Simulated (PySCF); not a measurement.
```xyz
11
charge 0, multiplicity 1
C    -1.2855    0.1018    0.0359
C     0.0379   -0.6527    0.0284
C     1.2337    0.2831    0.0868
Cl    1.3455    1.2778   -1.3936
H    -1.3721    0.7122    0.9322
H    -2.1188   -0.5954    0.0107
H    -1.3528    0.7517   -0.8326
H     0.0915   -1.3135    0.8973
H     0.1048   -1.2696   -0.8696
H     2.1697   -0.2711    0.1561
H     1.1516    0.9784    0.9225
```

Geometry: an end point of a reaction path computed with GFN2-xTB.

What structure does this define?

The molecule is C3H7Cl. Its SMILES string is `CCCCl`. It has no ring. Among its groups: C–Cl bond. Coordination: 3 C tetrahedral.

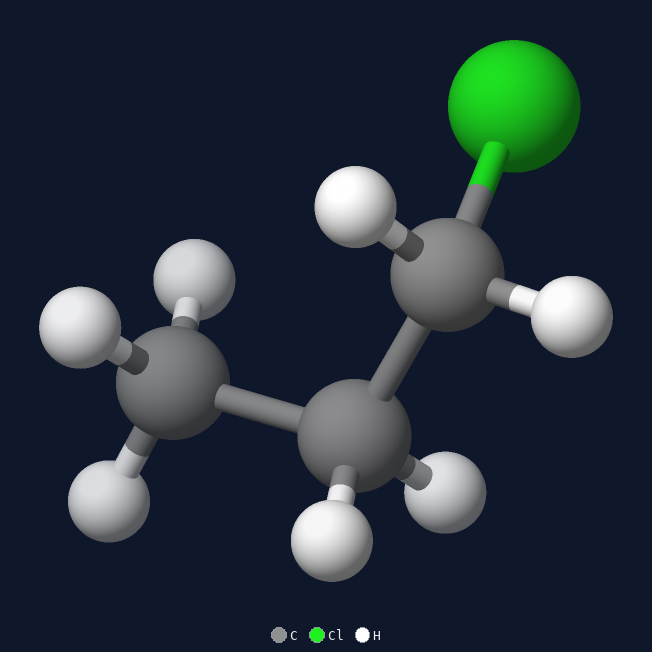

Run time: the B3LYP/pcJ-1 indirect spin-spin coupling run behind this (11 atoms in its input) took 13 s (wall time) on one thread of Intel Xeon Platinum 8488C, with a peak memory of 0.77 GiB. The host was shared with other jobs.
